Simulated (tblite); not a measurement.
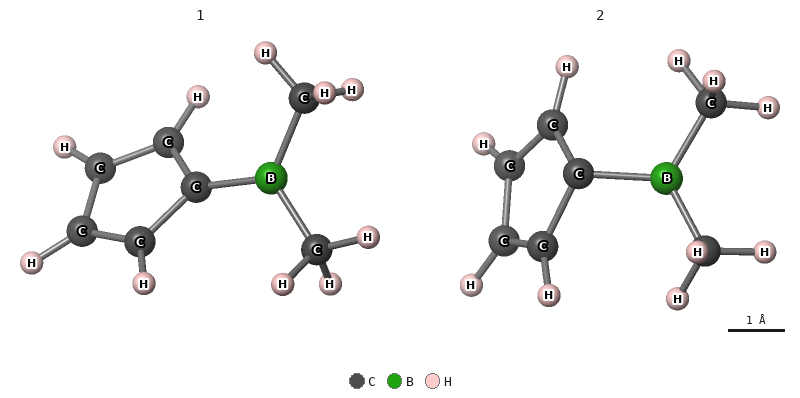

Two geometries of C₇H₁₀B (multiplicity 2), drawn at one scale. One is the start of a relaxation, the other its converged end. A ball-and-stick model, seen at a tilt.

Level of theory: GFN2-xTB geometry optimisation, gas phase (tblite). 

Which of the two is the end point?

Structure 1 is the relaxed one. The energy falls by 1.067 eV in 120 geometry steps. The atom that moves furthest after the best rigid fit is an H atom (1.12 Å). Largest moves by element: H 1.12 Å, C 0.71 Å, B 0.11 Å. Among the contacts that change: C–C 1.505 → 1.441 Å, B–C 1.585 → 1.533 Å, C–C 1.486 → 1.437 Å, C–C 1.322 → 1.358 Å. Bond angles that change, for instance: B–C–C 111.8° → 126.7°, B–C–C 113.1° → 127.3°, B–C–H 107.1° → 114.2°. Groups turn about B–C by about 30°. The run took 0.79 s on 1 thread of Intel(R) Xeon(R) Platinum 8488C, on a shared host.
